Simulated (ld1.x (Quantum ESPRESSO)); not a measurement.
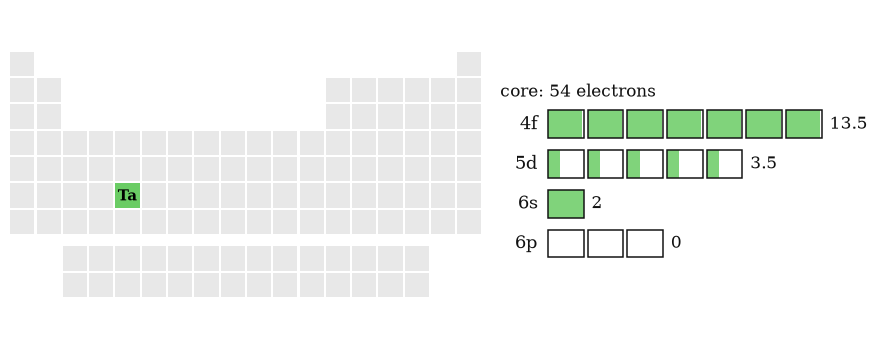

Left, the place of tantalum in the periodic table; right, the valence shells of the reference configuration: a box for each of the 2l + 1 orbitals, shaded by the share of the shell that is filled, with the electron count at the right.

**Pseudopotential generation: Ta (part 1 of 2)**

System: tantalum (Ta, Z = 73), core [Xe], reference valence 4f13.5 5d3.5 6s2 6p0, valence charge 19.
Method: TM potential, PBE, fully relativistic, made with ld1.x (Quantum ESPRESSO) 7.5.

**The input**
```
 &input
   title='Ta', zed=73., rel=2, dft='PBE', iswitch=3,
   config='[Xe] 4f13.5 5d3.5 6s2 6p0', rel_dist='average',
   nld=7, rlderiv=3.15, eminld=-4.0, emaxld=5.0, deld=0.02
 /
 &inputp
   pseudotype=2, tm=.true., lloc=2,
   nlcc=.true., rcore=0.60,
   file_pseudopw='Ta.UPF', file_wfcaegen='ae.wfc', file_wfcncgen='nc.wfc', file_beta='beta', file_chi='chi'
 /
4
6S  1  0   2.00   0.00  2.90  2.90  0.0
6P  2  1   0.00   0.00  1.45  1.45  0.0
4F  4  3  13.50   0.00  1.05  1.05  0.0
5D  3  2   3.50   0.00  2.30  2.30  0.0
 &test
   configts(1)='4f13.5 5d3.5 6s2 6p0'
 /
```

**Input of the test run**
```
 &input
   title='Ta', zed=73., rel=2, dft='PBE', iswitch=2,
   config='[Xe] 4f13.5 5d3.5 6s2 6p0', rel_dist='average'
 /
 &test
   file_pseudo='Ta.UPF', nconf=8,
   configts(1)='4f13.5 5d3.5 6s2 6p0',
   configts(2)='4f14 5d3 6s2 6p0',
   configts(3)='4f14 5d3 6s1 6p0',
   configts(4)='4f14 5d3 6s0 6p0',
   configts(5)='4f13 5d3 6s2 6p0',
   configts(6)='4f14 5d4 6s0 6p0',
   configts(7)='4f14 5d3.5 6s1.5 6p0',
   configts(8)='4f14 5d3 6s1.5 6p0'
 /
```

Launched with:
```bash
ld1.x < Ta.in > Ta.out
```

**Log**
```
     Program LD1 v.7.5
     --------------------------- All-electron run ----------------------------

     Ta
     dirac relativistic calculation

     atomic number is 73.00
     dft =PBE   lsd =0 sic =0 latt =0  beta=0.20 tr2=1.0E-14
     Exchange-correlation= PBE
                           (   1   4   3   4   0   0   0)
     mesh =1273 r(mesh) = 100.43799 a.u. xmin = -7.00 dx = 0.01250
     1 Ry =  13.60569312 eV, c = 137.03599908

     n l j   nl                  e(Ry)          e(Ha)          e(eV)
     Spin orbit split results
     1 0 0.5 1S 1( 2.00)     -4945.2694     -2472.6347    -67283.8175
     2 0 0.5 2S 1( 2.00)      -849.3583      -424.6791    -11556.1081
     2 1 0.5 2P 1( 2.00)      -811.6404      -405.8202    -11042.9304
     2 1 1.5 2P 1( 4.00)      -718.2776      -359.1388     -9772.6646
     3 0 0.5 3S 1( 2.00)      -194.8726       -97.4363     -2651.3771
     3 1 0.5 3P 1( 2.00)      -178.1321       -89.0661     -2423.6113
     3 1 1.5 3P 1( 4.00)      -158.0338       -79.0169     -2150.1595
     4 0 0.5 4S 1( 2.00)       -40.0116       -20.0058      -544.3860
     4 1 0.5 4P 1( 2.00)       -33.1116       -16.5558      -450.5060
     4 1 1.5 4P 1( 4.00)       -28.4732       -14.2366      -387.3978
     3 2 1.5 3D 1( 4.00)      -129.8102       -64.9051     -1766.1580
     3 2 2.5 3D 1( 6.00)      -125.4338       -62.7169     -1706.6142
     5 0 0.5 5S 1( 2.00)        -5.5006        -2.7503       -74.8400
     5 1 0.5 5P 1( 2.00)        -3.4819        -1.7409       -47.3730
     5 1 1.5 5P 1( 4.00)        -2.8200        -1.4100       -38.3681
     4 2 1.5 4D 1( 4.00)       -17.1438        -8.5719      -233.2528
     4 2 2.5 4D 1( 6.00)       -16.2900        -8.1450      -221.6362
     4 3 2.5 4F 1( 5.79)        -2.1965        -1.0983       -29.8851
     4 3 3.5 4F 1( 7.71)        -2.0476        -1.0238       -27.8597
     5 2 1.5 5D 1( 1.40)        -0.3302        -0.1651        -4.4932
     5 2 2.5 5D 1( 2.10)        -0.2829        -0.1414        -3.8484
     6 0 0.5 6S 1( 2.00)        -0.4065        -0.2033        -5.5310
     6 1 0.5 6P 1( 0.00)        -0.1257        -0.0628        -1.7098
     6 1 1.5 6P 1( 0.00)        -0.0928        -0.0464        -1.2627
     Averaged results
     1 0     1S 1( 2.00)     -4945.2694     -2472.6347    -67283.8175
     2 0     2S 1( 2.00)      -849.3583      -424.6791    -11556.1081
     2 1     2P 1( 6.00)      -749.3985      -374.6993    -10196.0865
     3 0     3S 1( 2.00)      -194.8726       -97.4363     -2651.3771
     3 1     3P 1( 6.00)      -164.7333       -82.3666     -2241.3101
     4 0     4S 1( 2.00)       -40.0116       -20.0058      -544.3860
     4 1     4P 1( 6.00)       -30.0193       -15.0097      -408.4339
     3 2     3D 1(10.00)      -127.1844       -63.5922     -1730.4318
     5 0     5S 1( 2.00)        -5.5006        -2.7503       -74.8400
     5 1     5P 1( 6.00)        -3.0406        -1.5203       -41.3697
     4 2     4D 1(10.00)       -16.6315        -8.3157      -226.2829
     4 3     4F 1(13.50)        -2.1114        -1.0557       -28.7277
     5 2     5D 1( 3.50)        -0.3018        -0.1509        -4.1063
     6 0     6S 1( 2.00)        -0.4065        -0.2033        -5.5310
     6 1     6P 1( 0.00)        -0.1038        -0.0519        -1.4118

     final scf error:  1.1E-15 reached in  27 iterations

     Etot =  -31250.965037 Ry,  -15625.482518 Ha, -425191.040090 eV

     Ekin =   35090.558231 Ry,   17545.279116 Ha,  477431.366808 eV
     Encl =  -77932.052702 Ry,  -38966.026351 Ha,-1060319.593511 eV
     Eh   =   12224.670880 Ry,    6112.335440 Ha,  166325.120523 eV
     Exc  =    -634.141446 Ry,    -317.070723 Ha,   -8627.933909 eV

     normalization and overlap integrals

     s(1S/1S) =  1.000000  <r> =   0.0187  <r2> =    0.0005  r(max) =   0.0116
     s(2S/2S) =  1.000000  <r> =   0.0783  <r2> =    0.0073  r(max) =   0.0670
     s(2P/2P) =  1.000000  <r> =   0.0649  <r2> =    0.0052  r(max) =   0.0503
     s(2P/2P) =  1.000000  <r> =   0.0727  <r2> =    0.0064  r(max) =   0.0570
     s(3S/3S) =  1.000000  <r> =   0.2043  <r2> =    0.0479  r(max) =   0.1891
     s(3P/3P) =  1.000000  <r> =   0.1943  <r2> =    0.0440  r(max) =   0.1776
     s(3P/3P) =  1.000000  <r> =   0.2088  <r2> =    0.0506  r(max) =   0.1915
     s(4S/4S) =  1.000000  <r> =   0.4583  <r2> =    0.2374  r(max) =   0.4315
     s(4P/4P) =  1.000000  <r> =   0.4640  <r2> =    0.2453  r(max) =   0.4315
     s(4P/4P) =  1.000000  <r> =   0.4969  <r2> =    0.2811  r(max) =   0.4593
     s(3D/3D) =  1.000000  <r> =   0.1829  <r2> =    0.0393  r(max) =   0.1491
     s(3D/3D) =  1.000000  <r> =   0.1874  <r2> =    0.0411  r(max) =   0.1529
     s(5S/5S) =  1.000000  <r> =   1.0932  <r2> =    1.3438  r(max) =   0.9847
     s(5P/5P) =  1.000000  <r> =   1.2083  <r2> =    1.6564  r(max) =   1.0613
     s(5P/5P) =  1.000000  <r> =   1.3129  <r2> =    1.9586  r(max) =   1.1440
     s(4D/4D) =  1.000000  <r> =   0.5154  <r2> =    0.3081  r(max) =   0.4536
     s(4D/4D) =  1.000000  <r> =   0.5267  <r2> =    0.3217  r(max) =   0.4651
     s(4F/4F) =  1.000000  <r> =   0.6236  <r2> =    0.4910  r(max) =   0.4369
     s(4F/4F) =  1.000000  <r> =   0.6337  <r2> =    0.5080  r(max) =   0.4424
     s(5D/5D) =  1.000000  <r> =   2.1036  <r2> =    5.4292  r(max) =   1.5061
     s(5D/5D) =  1.000000  <r> =   2.2064  <r2> =    6.0079  r(max) =   1.5637
     s(6S/6S) =  1.000000  <r> =   3.2573  <r2> =   12.1243  r(max) =   2.7443
     s(6P/6P) =  1.000000  <r> =   4.5378  <r2> =   24.1468  r(max) =   3.5681
     s(6P/6P) =  1.000000  <r> =   5.0720  <r2> =   30.2223  r(max) =   3.9434

     ------------------------ End of All-electron run ------------------------

     --------------------- Generating NC pseudopotential ---------------------

      Generating local pot.: lloc=2, j= 1.50, matching radius rcloc =   2.3000

      Generating local pot.: lloc=2, j= 2.50, matching radius rcloc =   2.3000

      Computing core charge for nlcc:

       r > 0.60 : true rho core
       r < 0.60 : rho core = a sin(br)/r    a=  86.99  b=   4.19

      Integrated core pseudo-charge :  25.31

     Fully relativistic calculation: |psi|^2

     Wfc 6S LC norm =  0.99995474 SC norm =  0.00004336 missing  0.00000190

     Wfc 6P LC norm =  0.99997796 SC norm =  0.00002188 missing  0.00000016

     Wfc 6P LC norm =  0.99998252 SC norm =  0.00001477 missing  0.00000271

     Wfc 4F LC norm =  0.99907170 SC norm =  0.00092830 missing  0.00000000

     Wfc 4F LC norm =  0.99909246 SC norm =  0.00090754 missing  0.00000000

      Wfc   6S  rcut= 2.885  Using Troullier-Martins method

      Wfc   6P  rcut= 1.433  Using Troullier-Martins method

      Wfc   6P  rcut= 1.433  Using Troullier-Martins method

      Wfc   4F  rcut= 1.061  Using Troullier-Martins method

      Wfc   4F  rcut= 1.061  Using Troullier-Martins method

     ------------------- End of pseudopotential generation -------------------

     --------------------------- All-electron run ----------------------------

     Ta
     dirac relativistic calculation

     atomic number is 73.00
     dft =PBE   lsd =0 sic =0 latt =0  beta=0.20 tr2=1.0E-14
     Exchange-correlation= PBE
                           (   1   4   3   4   0   0   0)
     mesh =1273 r(mesh) = 100.43799 a.u. xmin = -7.00 dx = 0.01250
     1 Ry =  13.60569312 eV, c = 137.03599908

     n l j   nl                  e(Ry)          e(Ha)          e(eV)
     Spin orbit split results
     1 0 0.5 1S 1( 2.00)     -4945.2694     -2472.6347    -67283.8175
     2 0 0.5 2S 1( 2.00)      -849.3583      -424.6791    -11556.1081
     2 1 0.5 2P 1( 2.00)      -811.6404      -405.8202    -11042.9304
     2 1 1.5 2P 1( 4.00)      -718.2776      -359.1388     -9772.6646
     3 0 0.5 3S 1( 2.00)      -194.8726       -97.4363     -2651.3771
     3 1 0.5 3P 1( 2.00)      -178.1321       -89.0661     -2423.6113
     3 1 1.5 3P 1( 4.00)      -158.0338       -79.0169     -2150.1595
     4 0 0.5 4S 1( 2.00)       -40.0116       -20.0058      -544.3860
     4 1 0.5 4P 1( 2.00)       -33.1116       -16.5558      -450.5060
     4 1 1.5 4P 1( 4.00)       -28.4732       -14.2366      -387.3978
     3 2 1.5 3D 1( 4.00)      -129.8102       -64.9051     -1766.1580
     3 2 2.5 3D 1( 6.00)      -125.4338       -62.7169     -1706.6142
     5 0 0.5 5S 1( 2.00)        -5.5006        -2.7503       -74.8400
     5 1 0.5 5P 1( 2.00)        -3.4819        -1.7409       -47.3730
     5 1 1.5 5P 1( 4.00)        -2.8200        -1.4100       -38.3681
     4 2 1.5 4D 1( 4.00)       -17.1438        -8.5719      -233.2528
     4 2 2.5 4D 1( 6.00)       -16.2900        -8.1450      -221.6362
     4 3 2.5 4F 1( 5.79)        -2.1965        -1.0983       -29.8851
     4 3 3.5 4F 1( 7.71)        -2.0476        -1.0238       -27.8597
     5 2 1.5 5D 1( 1.40)        -0.3302        -0.1651        -4.4932
     5 2 2.5 5D 1( 2.10)        -0.2829        -0.1414        -3.8484
     6 0 0.5 6S 1( 2.00)        -0.4065        -0.2033        -5.5310
     6 1 0.5 6P 1( 0.00)        -0.1257        -0.0628        -1.7098
     6 1 1.5 6P 1( 0.00)        -0.0928        -0.0464        -1.2627
     Averaged results
     1 0     1S 1( 2.00)     -4945.2694     -2472.6347    -67283.8175
     2 0     2S 1( 2.00)      -849.3583      -424.6791    -11556.1081
     2 1     2P 1( 6.00)      -749.3985      -374.6993    -10196.0865
     3 0     3S 1( 2.00)      -194.8726       -97.4363     -2651.3771
     3 1     3P 1( 6.00)      -164.7333       -82.3666     -2241.3101
     4 0     4S 1( 2.00)       -40.0116       -20.0058      -544.3860
     4 1     4P 1( 6.00)       -30.0193       -15.0097      -408.4339
     3 2     3D 1(10.00)      -127.1844       -63.5922     -1730.4318
     5 0     5S 1( 2.00)        -5.5006        -2.7503       -74.8400
     5 1     5P 1( 6.00)        -3.0406        -1.5203       -41.3697
     4 2     4D 1(10.00)       -16.6315        -8.3157      -226.2829
     4 3     4F 1(13.50)        -2.1114        -1.0557       -28.7277
     5 2     5D 1( 3.50)        -0.3018        -0.1509        -4.1063
     6 0     6S 1( 2.00)        -0.4065        -0.2033        -5.5310
     6 1     6P 1( 0.00)        -0.1038        -0.0519        -1.4118

     final scf error:  1.1E-15 reached in  27 iterations

     Etot =  -31250.965037 Ry,  -15625.482518 Ha, -425191.040090 eV

     Ekin =   35090.558231 Ry,   17545.279116 Ha,  477431.366808 eV
     Encl =  -77932.052702 Ry,  -38966.026351 Ha,-1060319.593511 eV
     Eh   =   12224.670880 Ry,    6112.335440 Ha,  166325.120523 eV
     Exc  =    -634.141446 Ry,    -317.070723 Ha,   -8627.933909 eV

     normalization and overlap integrals

     s(1S/1S) =  1.000000  <r> =   0.0187  <r2> =    0.0005  r(max) =   0.0116
     s(2S/2S) =  1.000000  <r> =   0.0783  <r2> =    0.0073  r(max) =   0.0670
     s(2P/2P) =  1.000000  <r> =   0.0649  <r2> =    0.0052  r(max) =   0.0503
     s(2P/2P) =  1.000000  <r> =   0.0727  <r2> =    0.0064  r(max) =   0.0570
     s(3S/3S) =  1.000000  <r> =   0.2043  <r2> =    0.0479  r(max) =   0.1891
     s(3P/3P) =  1.000000  <r> =   0.1943  <r2> =    0.0440  r(max) =   0.1776
     s(3P/3P) =  1.000000  <r> =   0.2088  <r2> =    0.0506  r(max) =   0.1915
     s(4S/4S) =  1.000000  <r> =   0.4583  <r2> =    0.2374  r(max) =   0.4315
     s(4P/4P) =  1.000000  <r> =   0.4640  <r2> =    0.2453  r(max) =   0.4315
     s(4P/4P) =  1.000000  <r> =   0.4969  <r2> =    0.2811  r(max) =   0.4593
     s(3D/3D) =  1.000000  <r> =   0.1829  <r2> =    0.0393  r(max) =   0.1491
     s(3D/3D) =  1.000000  <r> =   0.1874  <r2> =    0.0411  r(max) =   0.1529
     s(5S/5S) =  1.000000  <r> =   1.0932  <r2> =    1.3438  r(max) =   0.9847
     s(5P/5P) =  1.000000  <r> =   1.2083  <r2> =    1.6564  r(max) =   1.0613
     s(5P/5P) =  1.000000  <r> =   1.3129  <r2> =    1.9586  r(max) =   1.1440
     s(4D/4D) =  1.000000  <r> =   0.5154  <r2> =    0.3081  r(max) =   0.4536
     s(4D/4D) =  1.000000  <r> =   0.5267  <r2> =    0.3217  r(max) =   0.4651
     s(4F/4F) =  1.000000  <r> =   0.6236  <r2> =    0.4910  r(max) =   0.4369
     s(4F/4F) =  1.000000  <r> =   0.6337  <r2> =    0.5080  r(max) =   0.4424
     s(5D/5D) =  1.000000  <r> =   2.1036  <r2> =    5.4292  r(max) =   1.5061
     s(5D/5D) =  1.000000  <r> =   2.2064  <r2> =    6.0079  r(max) =   1.5637
     s(6S/6S) =  1.000000  <r> =   3.2573  <r2> =   12.1243  r(max) =   2.7443
     s(6P/6P) =  1.000000  <r> =   4.5378  <r2> =   24.1468  r(max) =   3.5681
     s(6P/6P) =  1.000000  <r> =   5.0720  <r2> =   30.2223  r(max) =   3.9434

     ------------------------ End of All-electron run ------------------------

     Computing logarithmic derivative in   3.16866

       Warning: n=4, l=3 expected 0 nodes, found 1
       Setting wfc to zero for this iteration
       (This warning will only be printed once per wavefunction)

       Warning: n=2, l=1 expected 0 nodes, found 3
       Setting wfc to zero for this iteration
       (This warning will only be printed once per wavefunction)

     Computing logarithmic derivative in   3.16866
     Computing the partial wave expansion
     R is outside the sphere for l=    0 j= 0.50
     R is outside the sphere for l=    1 j= 0.50
     R is outside the sphere for l=    1 j= 1.50
       no projector for channel:   2
       no projector for channel:   2
     R is outside the sphere for l=    3 j= 2.50
     R is outside the sphere for l=    3 j= 3.50

     ---------------------- Testing the pseudopotential ----------------------

     Ta
     dirac relativistic calculation

     atomic number is 73.00   valence charge is 19.00
     dft =PBE   lsd =0 sic =0 latt =0  beta=0.20 tr2=1.0E-14
     mesh =1273 r(mesh) = 100.43799 xmin = -7.00 dx = 0.01250

     n l  j  nl             e AE (Ry)       e PS (Ry)    De AE-PS (Ry)
     4 3 2.5 4F   1( 5.79)       -2.19652       -2.19647       -0.00004
     4 3 3.5 4F   1( 7.71)       -2.04765       -2.04770        0.00005
     3 2 1.5 5D   1( 1.40)       -0.33024       -0.30107       -0.02917  !
     3 2 2.5 5D   1( 2.10)       -0.28285       -0.30107        0.01822  !
     1 0 0.5 6S   1( 2.00)       -0.40652       -0.40652        0.00000
     2 1 0.5 6P   1( 0.00)       -0.12567       -0.12567        0.00000
     2 1 1.5 6P   1( 0.00)       -0.09281       -0.09281        0.00000

     eps = 7.4E-15  iter = 12

     Etot =  -31250.965037 Ry,  -15625.482518 Ha, -425191.040090 eV
     Etotps =  -430.473675 Ry,    -215.236837 Ha,   -5856.892717 eV

     Ekin =     681.858660 Ry,     340.929330 Ha,    9277.159684 eV
     Encl =    -747.815648 Ry,    -373.907824 Ha,  -10174.550215 eV
     Ehrt =     332.868689 Ry,     166.434345 Ha,    4528.909237 eV
     Ecxc =    -132.644798 Ry,     -66.322399 Ha,   -1804.724410 eV
     (Ecc =     -72.165654 Ry,     -36.082827 Ha,    -981.863739 eV)
     Epseu=    -564.740579 Ry,    -282.370290 Ha,   -7683.687013 eV

     ---------------------- End of pseudopotential test ----------------------
```

**Output of the test run (extracts)**
```
     ---------------------- Testing the pseudopotential ----------------------

     Ta
     dirac relativistic calculation

     atomic number is 73.00   valence charge is 19.00
     dft =PBE   lsd =0 sic =0 latt =0  beta=0.20 tr2=1.0E-14
     mesh =1273 r(mesh) = 100.43799 xmin = -7.00 dx = 0.01250

     n l  j  nl             e AE (Ry)       e PS (Ry)    De AE-PS (Ry)
     4 3 2.5 4F   1( 5.79)       -2.19652       -2.19647       -0.00004
     4 3 3.5 4F   1( 7.71)       -2.04765       -2.04770        0.00005
     3 2 1.5 5D   1( 1.40)       -0.33024       -0.30107       -0.02917  !
     3 2 2.5 5D   1( 2.10)       -0.28285       -0.30107        0.01822  !
     1 0 0.5 6S   1( 2.00)       -0.40652       -0.40652        0.00000
     2 1 0.5 6P   1( 0.00)       -0.12567       -0.12567        0.00000
     2 1 1.5 6P   1( 0.00)       -0.09281       -0.09281        0.00000

     eps = 6.1E-16  iter = 16

     Etot =  -31250.965037 Ry,  -15625.482518 Ha, -425191.040090 eV
     Etotps =  -430.473675 Ry,    -215.236838 Ha,   -5856.892724 eV

     Ekin =     681.858660 Ry,     340.929330 Ha,    9277.159678 eV
     Encl =    -747.815647 Ry,    -373.907824 Ha,  -10174.550206 eV
     Ehrt =     332.868689 Ry,     166.434344 Ha,    4528.909229 eV
     Ecxc =    -132.644797 Ry,     -66.322399 Ha,   -1804.724409 eV
     (Ecc =     -72.165654 Ry,     -36.082827 Ha,    -981.863739 eV)
     Epseu=    -564.740579 Ry,    -282.370290 Ha,   -7683.687017 eV

     ---------------------- End of pseudopotential test ----------------------

     ---------------------- Testing the pseudopotential ----------------------

     Ta
     dirac relativistic calculation

     atomic number is 73.00   valence charge is 19.00
     dft =PBE   lsd =0 sic =0 latt =0  beta=0.20 tr2=1.0E-14
     mesh =1273 r(mesh) = 100.43799 xmin = -7.00 dx = 0.01250

     n l  j  nl             e AE (Ry)       e PS (Ry)    De AE-PS (Ry)
     4 3 2.5 4F   1( 6.00)       -1.89169       -1.79386       -0.09783  !
     4 3 3.5 4F   1( 8.00)       -1.74604       -1.64936       -0.09667  !
     3 2 1.5 5D   1( 1.20)       -0.29042       -0.25588       -0.03453  !
     3 2 2.5 5D   1( 1.80)       -0.24748       -0.25588        0.00840  !
     1 0 0.5 6S   1( 2.00)       -0.40025       -0.40499        0.00474
     2 1 0.5 6P   1( 0.00)       -0.12604       -0.12604        0.00000
     2 1 1.5 6P   1( 0.00)       -0.09407       -0.09407        0.00000

     eps = 4.9E-15  iter = 20

     Etot =  -31251.802981 Ry,  -15625.901490 Ha, -425202.440895 eV
     Etotps =  -431.289434 Ry,    -215.644717 Ha,   -5867.991690 eV
     dEtot_ae =      -0.837944 Ry
     dEtot_ps =      -0.815759 Ry,   Delta E=      -0.022185 Ry

     Ekin =     693.632447 Ry,     346.816223 Ha,    9437.350213 eV
     Encl =    -754.461020 Ry,    -377.230510 Ha,  -10264.965112 eV
     Ehrt =     338.623686 Ry,     169.311843 Ha,    4607.209962 eV
     Ecxc =    -133.502791 Ry,     -66.751396 Ha,   -1816.398009 eV
     (Ecc =     -72.165654 Ry,     -36.082827 Ha,    -981.863739 eV)
     Epseu=    -575.581756 Ry,    -287.790878 Ha,   -7831.188743 eV

     ---------------------- End of pseudopotential test ----------------------

     ---------------------- Testing the pseudopotential ----------------------

     Ta
     dirac relativistic calculation

     atomic number is 73.00   valence charge is 19.00
     dft =PBE   lsd =0 sic =0 latt =0  beta=0.20 tr2=1.0E-14
     mesh =1273 r(mesh) = 100.43799 xmin = -7.00 dx = 0.01250

     n l  j  nl             e AE (Ry)       e PS (Ry)    De AE-PS (Ry)
     4 3 2.5 4F   1( 6.00)       -2.42056       -2.31205       -0.10851  !
     4 3 3.5 4F   1( 8.00)       -2.27490       -2.16761       -0.10729  !
     3 2 1.5 5D   1( 1.20)       -0.79908       -0.76054       -0.03855  !
     3 2 2.5 5D   1( 1.80)       -0.75212       -0.76054        0.00842  !
     1 0 0.5 6S   1( 1.00)       -0.85395       -0.86076        0.00681  !
     2 1 0.5 6P   1( 0.00)       -0.52405       -0.52405        0.00000
     2 1 1.5 6P   1( 0.00)       -0.47184       -0.47184        0.00000

     eps = 5.2E-15  iter = 17

     Etot =  -31251.180338 Ry,  -15625.590169 Ha, -425193.969410 eV
     Etotps =  -430.661086 Ry,    -215.330543 Ha,   -5859.442570 eV
     dEtot_ae =      -0.215301 Ry
     dEtot_ps =      -0.187410 Ry,   Delta E=      -0.027891 Ry

     Ekin =     693.836211 Ry,     346.918105 Ha,    9440.122561 eV
     Encl =    -744.682558 Ry,    -372.341279 Ha,  -10131.922356 eV
     Ehrt =     329.057748 Ry,     164.528874 Ha,    4477.058739 eV
     Ecxc =    -133.168404 Ry,     -66.584202 Ha,   -1811.848436 eV
     (Ecc =     -72.165654 Ry,     -36.082827 Ha,    -981.863739 eV)
     Epseu=    -575.704083 Ry,    -287.852041 Ha,   -7832.853078 eV

     ---------------------- End of pseudopotential test ----------------------
```

(Continued in part 2.) Outcome of the run: generated, with a ghost state; no spin-orbit splitting in 5d; the pseudo-atom misses its reference levels by up to 0.40 eV (5d); ld1.x warns of wrong node counts.

Run time: the run behind this took 2.9 s of wall time on one thread (processor not recorded).
